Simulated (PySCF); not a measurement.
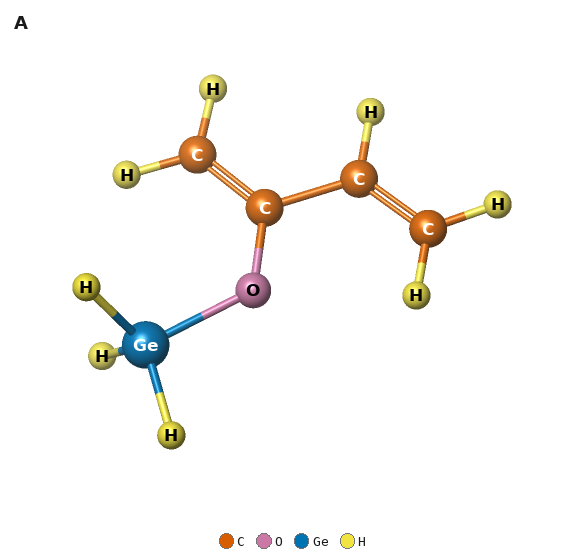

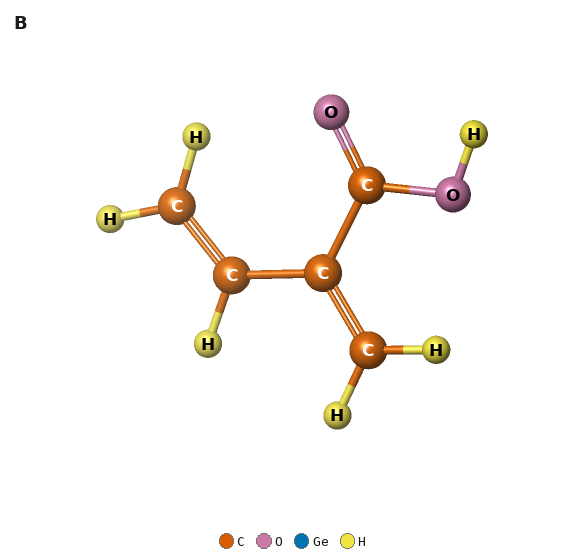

Two related species, optimised with PBE0-D3(BJ)/def2-SVP; properties computed with PySCF 2.14.0. Both: charge 0, singlet.

### Identify both.

A is C4H8GeO, B is C5H6O2 (C=CC(=C)C(=O)O).

Compare them. With ωB97X-D/def2-SVPD: dipole moment (D), HOMO–LUMO gap (eV), HOMO energy (Kohn–Sham orbital) (eV), lowest vertical singlet excitation (eV), mean static polarisability (bohr³).

```csv
quantity,A,B
dipole moment (D),1.26,1.86
HOMO–LUMO gap (eV),9.27,8.88
HOMO energy (Kohn–Sham orbital) (eV),−8.20,−8.92
lowest vertical singlet excitation (eV),5.60,5.01
mean static polarisability (bohr³),86.8,71.2
```

Each is one conformer, and no frequency run is at hand to confirm it as a minimum.

Wall time of the runs with 13 to 14 atoms in the input: TDDFT wB97X-D/def2-SVPD (2 runs), 78 to 92 s each; PBE0-D3(BJ)/def2-SVP geometry optimisation (2 runs), 52 s to 3.1 min each. They ran on one thread (processor not recorded). This isn't a like-for-like benchmark.
